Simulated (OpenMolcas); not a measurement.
**CaF (SMILES [F][Ca]), step by step**

Aim: a single-point energy (UHF/ANO-S-MB), then a single-point energy (CASSCF(7,7)/ANO-S-VDZP), then the energy (CASPT2(7,7)/ANO-S-VDZP) of CaF. 

The calculation is run with OpenMolcas 26.06.

## (1) The system as given

CaF: 2 atoms, total charge 0, spin state doublet. As SMILES, `[F][Ca]`. The shape comes from GFN2-xTB, which is rough for such elements, and wasn't checked as a minimum.

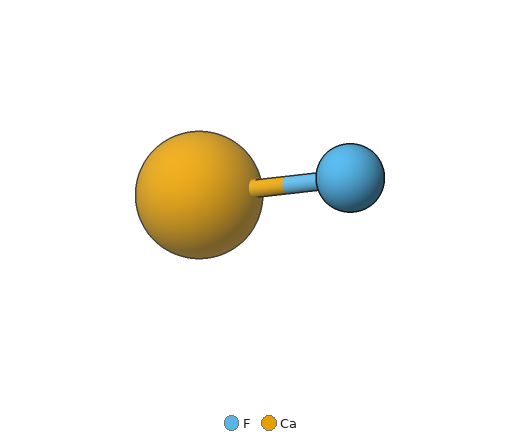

The structure, seen from a chosen angle (fluorine blue, calcium amber).

## (2) The energy at UHF/ANO-S-MB (run 1)

coord.xyz

```xyz
2

F      0.000000     0.000000     0.000000
Ca     0.000000     0.000000     1.852950
```

step1.input

```
>>> EXPORT MOLCAS_PRINT=2

&GATEWAY
 Coord=coord.xyz
 Basis=ANO-S-MB
 Group=NoSym

&SEWARD

&SCF
 UHF
 Spin=2
 PrOrbitals=1 1
```

Launch:

```
$ export MOLCAS_MEM=1860
$ pymolcas step1.input > step1.log
```

Standard output:

```text
--- Start Module: gateway ---
[...]
--- Stop Module: gateway /rc=_RC_ALL_IS_WELL_ ---
--- Start Module: seward ---
[...]
      Basis functions           18
--- Stop Module: seward /rc=_RC_ALL_IS_WELL_ ---
--- Start Module: scf ---
[...]
       Convergence after   9 Iterations
[...]
::    Total SCF energy                               -776.1645032985
[...]
      Total spin, S                                     0.5008380734
[...]
      Total electronic charge=   29.000000
      Total            charge=   -0.000000
[...]
      Dipole Moment (debye):
      Origin of the operator (angstrom)=    0.0000    0.0000    1.2559
                   X=  3.8197E-15               Y= -4.1204E-15               Z=  2.9687E+00           Total=  2.9687E+00
      Quadrupole Moment (debye*angstrom):
[...]
--- Stop Module: scf /rc=_RC_ALL_IS_WELL_ ---
[...]
```

Run time: 1.9 s. Hardware: 1 thread of Arm Neoverse V1, shared host; peak memory 0.37 GiB.

## (3) A single-point energy at CASSCF(7,7)/ANO-S-VDZP (run 2)

coord.xyz is that of step 2.

step2.inp

```
>>> EXPORT MOLCAS_PRINT=2
&GATEWAY
Coord = coord.xyz
Basis = ANO-S-MB
Group = NoSym
&SEWARD
&RASSCF
FileOrb = $CurrDir/step1.UnaOrb
Spin = 2
Nactel = 7 0 0
Inactive = 11
Ras2 = 7
OrbListing = Nothing
>>> COPY $Project.RunFile RUNFIL1
>>> COPY $Project.RasOrb INPORB
&GATEWAY
Coord = coord.xyz
Basis = ANO-S-VDZP
Group = NoSym
&SEWARD
>>> COPY $Project.RunFile RUNFIL2
&EXPBAS
&RASSCF
FileOrb = $Project.ExpOrb
Spin = 2
Nactel = 7 0 0
Inactive = 11
Ras2 = 7
OrbListing = Nothing
```

Launch:

```
$ export MOLCAS_MEM=1860
$ pymolcas step2.inp > step2.log
```

Standard output:

```text
--- Start Module: gateway ---
[...]
      Basis functions           18
[...]
      Number of active orbitals                  7
[...]
      Spin quantum number                      0.5
[...]
      Active orbitals                            7
[...]
      Number of CSFs                           784
[...]
      Number of root(s) required                 1
[...]
      Convergence after 12 iterations
[...]
      printout of CI-coefficients larger than  0.05 for root  1
      energy=    -776.176267
      conf/sym  1111111     Coeff  Weight
             1  222u000   0.99070 0.98148
      Natural orbitals and occupation numbers for root  1
      sym 1:   1.996990   1.985400   1.985400   0.997331   0.014402   0.014402   0.006075
      ************************************************************************************************************************
      *                                                    Final results                                                     *
[...]
::    RASSCF root number  1 Total energy:   -776.17626701
[...]
      Basis functions           36
[...]
      Convergence after 23 iterations
[...]
      Natural orbitals and occupation numbers for root  1
      sym 1:   1.981550   1.977741   1.977741   1.000093   0.022331   0.022331   0.018214
      ************************************************************************************************************************
      *                                                    Final results                                                     *
[...]
::    RASSCF root number  1 Total energy:   -776.35258346
[...]
      Dipole Moment (debye):
      Origin of the operator (angstrom)=    0.0000    0.0000    1.2559
                   X=  1.6063E-10               Y= -3.2911E-11               Z=  3.2711E+00           Total=  3.2711E+00
      Quadrupole Moment (debye*angstrom):
[...]
```

Run time: 5.4 s. Hardware: 1 thread of Arm Neoverse V1, shared host; peak memory 0.37 GiB.

## (4) A single-point energy at CASPT2(7,7)/ANO-S-VDZP (ipea shift 0.25 Eh, pt2 variant SS) (run 3)

coord.xyz is that of step 3.

step3.input

```
* CaF CASPT2
&GATEWAY
COORD
coord.xyz
BASIS
ANO-S-VDZP
GROUP
NoSym
&SEWARD
&RASSCF
FILEORB
$CurrDir/step2.RasOrb
SPIN
2
NACTEL
7 0 0
INACTIVE
11
RAS2
7
ORBLISTING
Nothing
&CASPT2
IMAGINARY
0.2
```

Launch:

```
$ export MOLCAS_MEM=1860
$ pymolcas step3.input > step3.log
```

Standard output:

```text
--- Start Module: gateway ---
[...]
--- Stop Module: gateway /rc=_RC_ALL_IS_WELL_ ---
[...]
      Basis functions           36
[...]
--- Start Module: rasscf ---
[...]
      Number of active orbitals                  7
[...]
      Spin quantum number                      0.5
[...]
      Active orbitals                            7
[...]
      Number of CSFs                           784
[...]
      Number of root(s) required                 1
[...]
      Convergence after  6 iterations
[...]
      printout of CI-coefficients larger than  0.05 for root  1
      energy=    -776.352583
      conf/sym  1111111     Coeff  Weight
             1  222u000  -0.98446 0.96916
            80  220u200  -0.06460 0.00417
           110  202u020  -0.06460 0.00417
           133  022u002  -0.05508 0.00303
           393  2uuudd0  -0.05098 0.00260
      Natural orbitals and occupation numbers for root  1
      sym 1:   1.981549   1.977739   1.977739   1.000093   0.022332   0.022332   0.018215
      ************************************************************************************************************************
      *                                                    Final results                                                     *
[...]
::    RASSCF root number  1 Total energy:   -776.35258346
[...]
      Total electronic charge=   29.000000
      Total            charge=   -0.000000
[...]
      Dipole Moment (debye):
      Origin of the operator (angstrom)=    0.0000    0.0000    1.2559
                   X=  5.7449E-11               Y= -7.4428E-12               Z=  3.2713E+00           Total=  3.2713E+00
      Quadrupole Moment (debye*angstrom):
[...]
      E2 (Variational):          -0.1197974863
      Total energy:            -776.4723809436
[...]
      Reference weight:           0.97853
[...]
::    CASPT2 Root  1     Total energy:   -776.47238094
[...]
```

Run time: 2.7 s. Hardware: 1 thread of Arm Neoverse V1, shared host; peak memory 0.37 GiB.

## (5) Outcome

```
                                                     quantity          value
                            run 1, UHF/ANO-S-MB: total energy  -776.16450 Eh
                           run 1, UHF/ANO-S-MB: dipole moment         2.97 D
      run 1, UHF/ANO-S-MB: HOMO energy (highest over α and β)       -5.91 eV
       run 1, UHF/ANO-S-MB: LUMO energy (lowest over α and β)        0.78 eV
                                    run 1, UHF/ANO-S-MB: ⟨S²⟩          0.752
                  run 2, CASSCF(7,7)/ANO-S-VDZP: total energy  -776.35258 Eh
run 2, CASSCF(7,7)/ANO-S-VDZP: dipole moment (CASSCF density)         3.27 D
                  run 3, CASPT2(7,7)/ANO-S-VDZP: total energy  -776.47238 Eh
run 3, CASPT2(7,7)/ANO-S-VDZP: dipole moment (CASSCF density)         3.27 D
```
